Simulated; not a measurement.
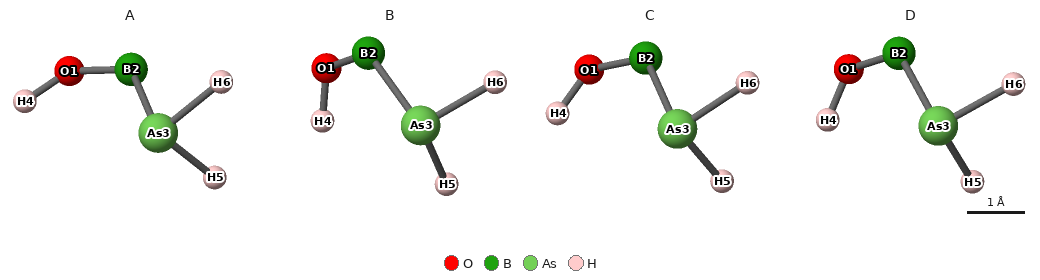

4 geometries from one relaxation of BAsH3O (multiplicity 2), in shuffled order. A ball-and-stick model, seen from a free direction.

The run was meant to prepare an end point of a later path (hydrogen shift) calculation, from a guessed geometry; whether the relaxed structure still is that end point isn't judged here.

All numbers below come from UKS B3LYP/def2-SVP. Set-up: collinear spin; force threshold 0.02 eV/Å; at most 50 steps.

Order the frames from highest to lowest energy.

Answer. A, C, D, B. They are steps 0, 4, 6, 15, at +0.127 eV, +0.038 eV, +0.018 eV relative to the last. The largest move after the best rigid fit is that of H4, 0.81 Å. By element the largest moves are H 0.81 Å, B 0.69 Å, As 0.20 Å, O 0.14 Å. Among the contacts that change: As3–H5 1.503 → 1.540 Å, O1–B2 1.302 → 1.328 Å, As3–H6 1.506 → 1.524 Å, O1–H4 0.965 → 0.973 Å. Bond angles that change, for instance: B2–O1–H4 127.3° → 117.7°, B2–As3–H5 90.6° → 96.7°, H5–As3–H6 89.1° → 93.4°. Among other motions, groups turn about B2–As3 by about 65°. After 13 accepted moves (15 points after the start) the energy has fallen by 0.127 eV. Largest force component: 1.1 eV/Å at the start, 0.0037 eV/Å at the end. The line search rejected the trial steps at points 7, 11 of the run, counted from 0. Cost: 34 s on 2 threads of Intel(R) Xeon(R) Platinum 8488C (Sapphire Rapids) (shared host), peak memory 0.21 GiB.
